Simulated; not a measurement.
**Molecular dynamics of AlH₂Cl₂F (part 1 of 4)**

The run: molecular dynamics of AlH₂Cl₂F. Method and program: RKS PBE0-D4/def2-SVP.

It belongs to a series of runs on one base structure; here: dynamics from the highest image of the converged band. Figures and captions count atoms from 1; the log counts them from 0 in places.

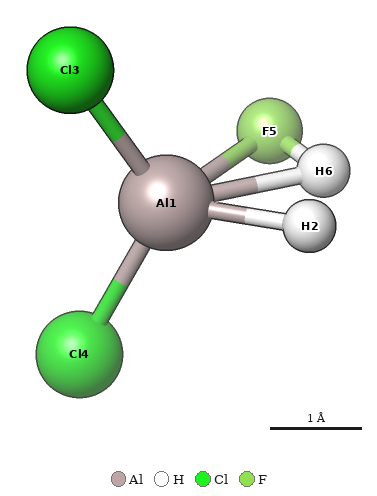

**Figure 1.** The structure as given in the input (ball-and-stick view, seen at a tilt; atoms are numbered from 1 in the order of the input). Sticks mark near contacts. Bond lengths as drawn: Al–Cl 2.09 Å, Al–F 1.90 Å, Al–H 1.68 to 1.84 Å and F–H 1.07 Å.

## Input file
```yaml
crystal:
  periodic: [false, false, false]
  atoms:
    - { symbol: Al, position_ang: [0.017346, -0.207078, -0.018094] }
    - { symbol: H, position_ang: [0.015787, 0.08459, 1.63654] }
    - { symbol: Cl, position_ang: [1.8263, 0.159595, -0.991916] }
    - { symbol: Cl, position_ang: [-1.813056, 0.091346, -0.97649] }
    - { symbol: F, position_ang: [0.046503, -1.901953, 0.841542] }
    - { symbol: H, position_ang: [0.03492, -1.124998, 1.580418] }
basis:
  gaussian: { orbitals: def2-SVP }
hamiltonian:
  xc: pbe0
  dispersion: d4
md:
  timestep: 0.5
  n_steps: 200
  ensemble: nve
  temperature: 300.0
  initial_velocities: maxwell_boltzmann
  seed: 6345
```

Run on 1 thread of Arm Neoverse V1, 24 GiB of memory available, shared host.

Command:
```bash
dft run input.yaml --threads 1 --pin off --max-ram 2048MiB --backend cpu --events-out ev --progress --plain --runs-dir out
```

## What the program printed
```
Engine: dft, aarch64-unknown-linux-gnu
Functional definition: PBE0
  parameter a = 0.25
  parameter kappa = 0.804
  parameter beta = 0.06672455060314922
  exchange = (1 - a)*pbe_x(kappa = kappa, mu = beta*pi^2/3) + a*exact_x
  correlation = pbe_c(beta = beta)
765 factors; integrals over basis functions are off by at most 3.5e-4 eV
mean field evaluation 1: about -34368.4166 eV, gradient 2.5e1 eV
mean field evaluation 2: about -34367.6404 eV, gradient 3.5e1 eV
mean field evaluation 4: about -34369.5912 eV, gradient 8.2e-1 eV
mean field evaluation 8: about -34369.6028 eV, gradient 5.2e-3 eV
mean field -34369.60277813 eV, -1263.0596055429 hartree, gradient 2.3e-5 eV, S^2 0.000000; 0 other end points of the search recorded, 0 dependent functions left out
the calculation of the forces begins
reference -34369.60280443 eV, -1263.0596065093 hartree; 29, 29 occupied and 49, 49 virtual orbitals, 765 factors
md step     0: t =     0.00 fs  T =   300.0 K  F+E_penalty+E_count = -34369.71826042 eV  E_kin = 0.155112 eV  conserved = -34369.56314842 eV  (23 SCF iters)
these checks for a lower state are left out or cut short: starts, cluster_reference, orbital_swaps, neighbouring_geometries, increment
765 factors; integrals over basis functions are off by at most 3.4e-4 eV
mean field evaluation 16: about -34369.6010 eV, gradient 7.0e-2 eV
mean field -34369.60105354 eV, -1263.0595421652 hartree, gradient 7.3e-6 eV, S^2 0.000000; 0 other end points of the search recorded, 0 dependent functions left out
the calculation of the forces begins
reference -34369.60107983 eV, -1263.0595431315 hartree; 29, 29 occupied and 49, 49 virtual orbitals, 765 factors
md step     1: t =     0.50 fs  T =   296.7 K  F+E_penalty+E_count = -34369.71655264 eV  E_kin = 0.153395 eV  conserved = -34369.56315744 eV  (28 SCF iters)
[... from here on the SCF iterations and repeated set-up lines of each step are left out, up to the last step ...]
md step     2: t =     1.00 fs  T =   286.8 K  F+E_penalty+E_count = -34369.71142820 eV  E_kin = 0.148281 eV  conserved = -34369.56314694 eV  (28 SCF iters)
md step     3: t =     1.50 fs  T =   270.8 K  F+E_penalty+E_count = -34369.70313263 eV  E_kin = 0.140018 eV  conserved = -34369.56311473 eV  (28 SCF iters)
md step     4: t =     2.00 fs  T =   249.9 K  F+E_penalty+E_count = -34369.69224875 eV  E_kin = 0.129187 eV  conserved = -34369.56306181 eV  (28 SCF iters)
md step     5: t =     2.50 fs  T =   225.7 K  F+E_penalty+E_count = -34369.67967948 eV  E_kin = 0.116688 eV  conserved = -34369.56299192 eV  (28 SCF iters)
md step     6: t =     3.00 fs  T =   200.5 K  F+E_penalty+E_count = -34369.66658010 eV  E_kin = 0.103667 eV  conserved = -34369.56291283 eV  (28 SCF iters)
md step     7: t =     3.50 fs  T =   176.8 K  F+E_penalty+E_count = -34369.65423070 eV  E_kin = 0.091395 eV  conserved = -34369.56283602 eV  (28 SCF iters)
md step     8: t =     4.00 fs  T =   156.8 K  F+E_penalty+E_count = -34369.64385718 eV  E_kin = 0.081083 eV  conserved = -34369.56277466 eV  (29 SCF iters)
md step     9: t =     4.50 fs  T =   142.5 K  F+E_penalty+E_count = -34369.63642908 eV  E_kin = 0.073689 eV  conserved = -34369.56274040 eV  (23 SCF iters)
md step    10: t =     5.00 fs  T =   134.9 K  F+E_penalty+E_count = -34369.63248106 eV  E_kin = 0.069741 eV  conserved = -34369.56274040 eV  (23 SCF iters)
md step    11: t =     5.50 fs  T =   133.9 K  F+E_penalty+E_count = -34369.63200745 eV  E_kin = 0.069233 eV  conserved = -34369.56277439 eV  (23 SCF iters)
md step    12: t =     6.00 fs  T =   138.5 K  F+E_penalty+E_count = -34369.63446799 eV  E_kin = 0.071633 eV  conserved = -34369.56283484 eV  (23 SCF iters)
md step    13: t =     6.50 fs  T =   147.0 K  F+E_penalty+E_count = -34369.63890712 eV  E_kin = 0.075998 eV  conserved = -34369.56290885 eV  (23 SCF iters)
md step    14: t =     7.00 fs  T =   157.0 K  F+E_penalty+E_count = -34369.64415522 eV  E_kin = 0.081174 eV  conserved = -34369.56298154 eV  (23 SCF iters)
md step    15: t =     7.50 fs  T =   166.4 K  F+E_penalty+E_count = -34369.64905704 eV  E_kin = 0.086017 eV  conserved = -34369.56304023 eV  (23 SCF iters)
md step    16: t =     8.00 fs  T =   173.3 K  F+E_penalty+E_count = -34369.65266916 eV  E_kin = 0.089592 eV  conserved = -34369.56307675 eV  (29 SCF iters)
md step    17: t =     8.50 fs  T =   176.6 K  F+E_penalty+E_count = -34369.65438822 eV  E_kin = 0.091300 eV  conserved = -34369.56308855 eV  (24 SCF iters)
md step    18: t =     9.00 fs  T =   175.8 K  F+E_penalty+E_count = -34369.65399558 eV  E_kin = 0.090918 eV  conserved = -34369.56307760 eV  (23 SCF iters)
md step    19: t =     9.50 fs  T =   171.3 K  F+E_penalty+E_count = -34369.65162867 eV  E_kin = 0.088579 eV  conserved = -34369.56304934 eV  (23 SCF iters)
md step    20: t =    10.00 fs  T =   163.8 K  F+E_penalty+E_count = -34369.64769975 eV  E_kin = 0.084689 eV  conserved = -34369.56301055 eV  (23 SCF iters)
md step    21: t =    10.50 fs  T =   154.4 K  F+E_penalty+E_count = -34369.64278943 eV  E_kin = 0.079821 eV  conserved = -34369.56296836 eV  (23 SCF iters)
md step    22: t =    11.00 fs  T =   144.3 K  F+E_penalty+E_count = -34369.63753631 eV  E_kin = 0.074607 eV  conserved = -34369.56292888 eV  (23 SCF iters)
md step    23: t =    11.50 fs  T =   134.7 K  F+E_penalty+E_count = -34369.63254162 eV  E_kin = 0.069645 eV  conserved = -34369.56289653 eV  (23 SCF iters)
md step    24: t =    12.00 fs  T =   126.5 K  F+E_penalty+E_count = -34369.62830030 eV  E_kin = 0.065427 eV  conserved = -34369.56287339 eV  (23 SCF iters)
md step    25: t =    12.50 fs  T =   120.5 K  F+E_penalty+E_count = -34369.62516742 eV  E_kin = 0.062308 eV  conserved = -34369.56285957 eV  (22 SCF iters)
md step    26: t =    13.00 fs  T =   117.0 K  F+E_penalty+E_count = -34369.62336085 eV  E_kin = 0.060508 eV  conserved = -34369.56285261 eV  (23 SCF iters)
md step    27: t =    13.50 fs  T =   116.3 K  F+E_penalty+E_count = -34369.62299999 eV  E_kin = 0.060152 eV  conserved = -34369.56284821 eV  (23 SCF iters)
md step    28: t =    14.00 fs  T =   118.6 K  F+E_penalty+E_count = -34369.62416850 eV  E_kin = 0.061326 eV  conserved = -34369.56284222 eV  (28 SCF iters)
md step    29: t =    14.50 fs  T =   124.1 K  F+E_penalty+E_count = -34369.62697676 eV  E_kin = 0.064144 eV  conserved = -34369.56283237 eV  (28 SCF iters)
md step    30: t =    15.00 fs  T =   133.0 K  F+E_penalty+E_count = -34369.63159281 eV  E_kin = 0.068773 eV  conserved = -34369.56282029 eV  (23 SCF iters)
md step    31: t =    15.50 fs  T =   145.8 K  F+E_penalty+E_count = -34369.63821023 eV  E_kin = 0.075397 eV  conserved = -34369.56281281 eV  (23 SCF iters)
md step    32: t =    16.00 fs  T =   162.7 K  F+E_penalty+E_count = -34369.64694011 eV  E_kin = 0.084120 eV  conserved = -34369.56282020 eV  (22 SCF iters)
md step    33: t =    16.50 fs  T =   183.4 K  F+E_penalty+E_count = -34369.65765468 eV  E_kin = 0.094803 eV  conserved = -34369.56285174 eV  (22 SCF iters)
md step    34: t =    17.00 fs  T =   206.8 K  F+E_penalty+E_count = -34369.66984967 eV  E_kin = 0.106939 eV  conserved = -34369.56291042 eV  (22 SCF iters)
md step    35: t =    17.50 fs  T =   231.3 K  F+E_penalty+E_count = -34369.68260546 eV  E_kin = 0.119616 eV  conserved = -34369.56298960 eV  (22 SCF iters)
md step    36: t =    18.00 fs  T =   254.6 K  F+E_penalty+E_count = -34369.69469514 eV  E_kin = 0.131621 eV  conserved = -34369.56307418 eV  (22 SCF iters)
md step    37: t =    18.50 fs  T =   274.0 K  F+E_penalty+E_count = -34369.70482216 eV  E_kin = 0.141677 eV  conserved = -34369.56314539 eV  (22 SCF iters)
md step    38: t =    19.00 fs  T =   287.6 K  F+E_penalty+E_count = -34369.71191159 eV  E_kin = 0.148724 eV  conserved = -34369.56318710 eV  (24 SCF iters)
md step    39: t =    19.50 fs  T =   294.3 K  F+E_penalty+E_count = -34369.71536084 eV  E_kin = 0.152170 eV  conserved = -34369.56319075 eV  (22 SCF iters)
md step    40: t =    20.00 fs  T =   294.0 K  F+E_penalty+E_count = -34369.71517662 eV  E_kin = 0.152021 eV  conserved = -34369.56315546 eV  (22 SCF iters)
md step    41: t =    20.50 fs  T =   288.0 K  F+E_penalty+E_count = -34369.71197710 eV  E_kin = 0.148888 eV  conserved = -34369.56308907 eV  (23 SCF iters)
md step    42: t =    21.00 fs  T =   278.2 K  F+E_penalty+E_count = -34369.70686479 eV  E_kin = 0.143860 eV  conserved = -34369.56300517 eV  (23 SCF iters)
md step    43: t =    21.50 fs  T =   267.5 K  F+E_penalty+E_count = -34369.70120723 eV  E_kin = 0.138287 eV  conserved = -34369.56292039 eV  (23 SCF iters)
md step    44: t =    22.00 fs  T =   258.2 K  F+E_penalty+E_count = -34369.69637112 eV  E_kin = 0.133519 eV  conserved = -34369.56285169 eV  (22 SCF iters)
md step    45: t =    22.50 fs  T =   252.7 K  F+E_penalty+E_count = -34369.69346248 eV  E_kin = 0.130652 eV  conserved = -34369.56281083 eV  (22 SCF iters)
md step    46: t =    23.00 fs  T =   252.1 K  F+E_penalty+E_count = -34369.69314163 eV  E_kin = 0.130339 eV  conserved = -34369.56280236 eV  (22 SCF iters)
md step    47: t =    23.50 fs  T =   256.7 K  F+E_penalty+E_count = -34369.69556370 eV  E_kin = 0.132743 eV  conserved = -34369.56282047 eV  (22 SCF iters)
md step    48: t =    24.00 fs  T =   266.2 K  F+E_penalty+E_count = -34369.70047353 eV  E_kin = 0.137622 eV  conserved = -34369.56285158 eV  (22 SCF iters)
md step    49: t =    24.50 fs  T =   279.5 K  F+E_penalty+E_count = -34369.70741391 eV  E_kin = 0.144533 eV  conserved = -34369.56288135 eV  (22 SCF iters)
md step    50: t =    25.00 fs  T =   296.0 K  F+E_penalty+E_count = -34369.71593754 eV  E_kin = 0.153034 eV  conserved = -34369.56290372 eV  (21 SCF iters)
md step    51: t =    25.50 fs  T =   314.8 K  F+E_penalty+E_count = -34369.72568846 eV  E_kin = 0.162763 eV  conserved = -34369.56292576 eV  (23 SCF iters)
md step    52: t =    26.00 fs  T =   335.2 K  F+E_penalty+E_count = -34369.73628783 eV  E_kin = 0.173326 eV  conserved = -34369.56296232 eV  (23 SCF iters)
md step    53: t =    26.50 fs  T =   356.0 K  F+E_penalty+E_count = -34369.74710903 eV  E_kin = 0.184086 eV  conserved = -34369.56302349 eV  (23 SCF iters)
md step    54: t =    27.00 fs  T =   375.3 K  F+E_penalty+E_count = -34369.75714118 eV  E_kin = 0.194040 eV  conserved = -34369.56310139 eV  (23 SCF iters)
md step    55: t =    27.50 fs  T =   390.6 K  F+E_penalty+E_count = -34369.76511621 eV  E_kin = 0.201945 eV  conserved = -34369.56317170 eV  (23 SCF iters)
md step    56: t =    28.00 fs  T =   399.7 K  F+E_penalty+E_count = -34369.76988487 eV  E_kin = 0.206678 eV  conserved = -34369.56320678 eV  (29 SCF iters)
md step    57: t =    28.50 fs  T =   401.6 K  F+E_penalty+E_count = -34369.77084716 eV  E_kin = 0.207657 eV  conserved = -34369.56319011 eV  (29 SCF iters)
md step    58: t =    29.00 fs  T =   396.7 K  F+E_penalty+E_count = -34369.76821023 eV  E_kin = 0.205086 eV  conserved = -34369.56312448 eV  (29 SCF iters)
md step    59: t =    29.50 fs  T =   386.7 K  F+E_penalty+E_count = -34369.76295705 eV  E_kin = 0.199929 eV  conserved = -34369.56302821 eV  (24 SCF iters)
md step    60: t =    30.00 fs  T =   374.5 K  F+E_penalty+E_count = -34369.75656773 eV  E_kin = 0.193641 eV  conserved = -34369.56292643 eV  (23 SCF iters)
md step    61: t =    30.50 fs  T =   363.2 K  F+E_penalty+E_count = -34369.75062251 eV  E_kin = 0.187779 eV  conserved = -34369.56284345 eV  (23 SCF iters)
md step    62: t =    31.00 fs  T =   355.1 K  F+E_penalty+E_count = -34369.74641832 eV  E_kin = 0.183622 eV  conserved = -34369.56279590 eV  (23 SCF iters)
md step    63: t =    31.50 fs  T =   351.8 K  F+E_penalty+E_count = -34369.74470004 eV  E_kin = 0.181910 eV  conserved = -34369.56279008 eV  (22 SCF iters)
md step    64: t =    32.00 fs  T =   353.4 K  F+E_penalty+E_count = -34369.74555994 eV  E_kin = 0.182740 eV  conserved = -34369.56282036 eV  (22 SCF iters)
md step    65: t =    32.50 fs  T =   359.1 K  F+E_penalty+E_count = -34369.74852915 eV  E_kin = 0.185659 eV  conserved = -34369.56287017 eV  (22 SCF iters)
md step    66: t =    33.00 fs  T =   367.3 K  F+E_penalty+E_count = -34369.75284547 eV  E_kin = 0.189930 eV  conserved = -34369.56291550 eV  (28 SCF iters)
md step    67: t =    33.50 fs  T =   376.9 K  F+E_penalty+E_count = -34369.75782697 eV  E_kin = 0.194892 eV  conserved = -34369.56293455 eV  (28 SCF iters)
md step    68: t =    34.00 fs  T =   387.4 K  F+E_penalty+E_count = -34369.76320216 eV  E_kin = 0.200282 eV  conserved = -34369.56292026 eV  (28 SCF iters)
md step    69: t =    34.50 fs  T =   399.0 K  F+E_penalty+E_count = -34369.76920410 eV  E_kin = 0.206315 eV  conserved = -34369.56288955 eV  (28 SCF iters)
md step    70: t =    35.00 fs  T =   412.8 K  F+E_penalty+E_count = -34369.77629983 eV  E_kin = 0.213421 eV  conserved = -34369.56287861 eV  (22 SCF iters)
md step    71: t =    35.50 fs  T =   428.8 K  F+E_penalty+E_count = -34369.78463964 eV  E_kin = 0.221718 eV  conserved = -34369.56292129 eV  (23 SCF iters)
md step    72: t =    36.00 fs  T =   445.9 K  F+E_penalty+E_count = -34369.79355635 eV  E_kin = 0.230533 eV  conserved = -34369.56302307 eV  (23 SCF iters)
md step    73: t =    36.50 fs  T =   461.0 K  F+E_penalty+E_count = -34369.80149629 eV  E_kin = 0.238344 eV  conserved = -34369.56315232 eV  (28 SCF iters, 3 dispersion substeps)
md step    74: t =    37.00 fs  T =   470.5 K  F+E_penalty+E_count = -34369.80650567 eV  E_kin = 0.243248 eV  conserved = -34369.56325777 eV  (28 SCF iters, 3 dispersion substeps)
md step    75: t =    37.50 fs  T =   471.4 K  F+E_penalty+E_count = -34369.80701604 eV  E_kin = 0.243720 eV  conserved = -34369.56329624 eV  (28 SCF iters, 3 dispersion substeps)
md step    76: t =    38.00 fs  T =   462.7 K  F+E_penalty+E_count = -34369.80250005 eV  E_kin = 0.239246 eV  conserved = -34369.56325395 eV  (28 SCF iters, 3 dispersion substeps)
md step    77: t =    38.50 fs  T =   445.9 K  F+E_penalty+E_count = -34369.79369062 eV  E_kin = 0.230544 eV  conserved = -34369.56314710 eV  (28 SCF iters, 3 dispersion substeps)
md step    78: t =    39.00 fs  T =   424.2 K  F+E_penalty+E_count = -34369.78233441 eV  E_kin = 0.219325 eV  conserved = -34369.56300955 eV  (24 SCF iters, 3 dispersion substeps)
md step    79: t =    39.50 fs  T =   401.8 K  F+E_penalty+E_count = -34369.77064879 eV  E_kin = 0.207768 eV  conserved = -34369.56288081 eV  (23 SCF iters, 3 dispersion substeps)
md step    80: t =    40.00 fs  T =   382.8 K  F+E_penalty+E_count = -34369.76069694 eV  E_kin = 0.197904 eV  conserved = -34369.56279304 eV  (22 SCF iters, 3 dispersion substeps)
md step    81: t =    40.50 fs  T =   369.6 K  F+E_penalty+E_count = -34369.75387589 eV  E_kin = 0.191113 eV  conserved = -34369.56276295 eV  (22 SCF iters, 3 dispersion substeps)
md step    82: t =    41.00 fs  T =   363.4 K  F+E_penalty+E_count = -34369.75065612 eV  E_kin = 0.187868 eV  conserved = -34369.56278849 eV  (28 SCF iters, 3 dispersion substeps)
md step    83: t =    41.50 fs  T =   363.2 K  F+E_penalty+E_count = -34369.75064221 eV  E_kin = 0.187796 eV  conserved = -34369.56284580 eV  (28 SCF iters, 3 dispersion substeps)
md step    84: t =    42.00 fs  T =   367.6 K  F+E_penalty+E_count = -34369.75294481 eV  E_kin = 0.190043 eV  conserved = -34369.56290178 eV  (28 SCF iters, 3 dispersion substeps)
md step    85: t =    42.50 fs  T =   374.7 K  F+E_penalty+E_count = -34369.75668878 eV  E_kin = 0.193757 eV  conserved = -34369.56293217 eV  (28 SCF iters, 3 dispersion substeps)
md step    86: t =    43.00 fs  T =   383.8 K  F+E_penalty+E_count = -34369.76137230 eV  E_kin = 0.198432 eV  conserved = -34369.56294027 eV  (28 SCF iters, 3 dispersion substeps)
md step    87: t =    43.50 fs  T =   394.3 K  F+E_penalty+E_count = -34369.76681346 eV  E_kin = 0.203859 eV  conserved = -34369.56295446 eV  (29 SCF iters, 3 dispersion substeps)
md step    88: t =    44.00 fs  T =   405.6 K  F+E_penalty+E_count = -34369.77270668 eV  E_kin = 0.209699 eV  conserved = -34369.56300797 eV  (29 SCF iters, 3 dispersion substeps)
md step    89: t =    44.50 fs  T =   415.9 K  F+E_penalty+E_count = -34369.77814419 eV  E_kin = 0.215040 eV  conserved = -34369.56310401 eV  (28 SCF iters, 3 dispersion substeps)
md step    90: t =    45.00 fs  T =   422.4 K  F+E_penalty+E_count = -34369.78158433 eV  E_kin = 0.218378 eV  conserved = -34369.56320681 eV  (28 SCF iters, 3 dispersion substeps)
md step    91: t =    45.50 fs  T =   421.9 K  F+E_penalty+E_count = -34369.78140123 eV  E_kin = 0.218137 eV  conserved = -34369.56326398 eV  (28 SCF iters, 3 dispersion substeps)
md step    92: t =    46.00 fs  T =   412.8 K  F+E_penalty+E_count = -34369.77667812 eV  E_kin = 0.213436 eV  conserved = -34369.56324247 eV  (28 SCF iters, 3 dispersion substeps)
md step    93: t =    46.50 fs  T =   395.7 K  F+E_penalty+E_count = -34369.76772093 eV  E_kin = 0.204575 eV  conserved = -34369.56314607 eV  (28 SCF iters, 3 dispersion substeps)
md step    94: t =    47.00 fs  T =   373.3 K  F+E_penalty+E_count = -34369.75601167 eV  E_kin = 0.193003 eV  conserved = -34369.56300894 eV  (29 SCF iters, 3 dispersion substeps)
md step    95: t =    47.50 fs  T =   349.7 K  F+E_penalty+E_count = -34369.74368462 eV  E_kin = 0.180808 eV  conserved = -34369.56287657 eV  (29 SCF iters, 3 dispersion substeps)
md step    96: t =    48.00 fs  T =   328.9 K  F+E_penalty+E_count = -34369.73281673 eV  E_kin = 0.170030 eV  conserved = -34369.56278657 eV  (24 SCF iters, 3 dispersion substeps)
md step    97: t =    48.50 fs  T =   313.5 K  F+E_penalty+E_count = -34369.72482678 eV  E_kin = 0.162069 eV  conserved = -34369.56275780 eV  (22 SCF iters, 3 dispersion substeps)
md step    98: t =    49.00 fs  T =   304.4 K  F+E_penalty+E_count = -34369.72016878 eV  E_kin = 0.157382 eV  conserved = -34369.56278669 eV  (22 SCF iters, 3 dispersion substeps)
md step    99: t =    49.50 fs  T =   300.8 K  F+E_penalty+E_count = -34369.71839104 eV  E_kin = 0.155543 eV  conserved = -34369.56284762 eV  (22 SCF iters, 3 dispersion substeps)
md step   100: t =    50.00 fs  T =   301.0 K  F+E_penalty+E_count = -34369.71853621 eV  E_kin = 0.155633 eV  conserved = -34369.56290319 eV  (28 SCF iters, 3 dispersion substeps)
md step   101: t =    50.50 fs  T =   303.3 K  F+E_penalty+E_count = -34369.71973245 eV  E_kin = 0.156813 eV  conserved = -34369.56291937 eV  (28 SCF iters, 3 dispersion substeps)
md step   102: t =    51.00 fs  T =   307.2 K  F+E_penalty+E_count = -34369.72171313 eV  E_kin = 0.158826 eV  conserved = -34369.56288749 eV  (28 SCF iters, 3 dispersion substeps)
md step   103: t =    51.50 fs  T =   313.5 K  F+E_penalty+E_count = -34369.72493827 eV  E_kin = 0.162102 eV  conserved = -34369.56283648 eV  (28 SCF iters, 3 dispersion substeps)
md step   104: t =    52.00 fs  T =   323.6 K  F+E_penalty+E_count = -34369.73014407 eV  E_kin = 0.167323 eV  conserved = -34369.56282073 eV  (28 SCF iters, 3 dispersion substeps)
```

The PBE0-D4/def2-SVP dynamics run behind this (6 atoms in its input) took 10 min on one thread of Arm Neoverse V1. The machine was shared, and the program was a development build.
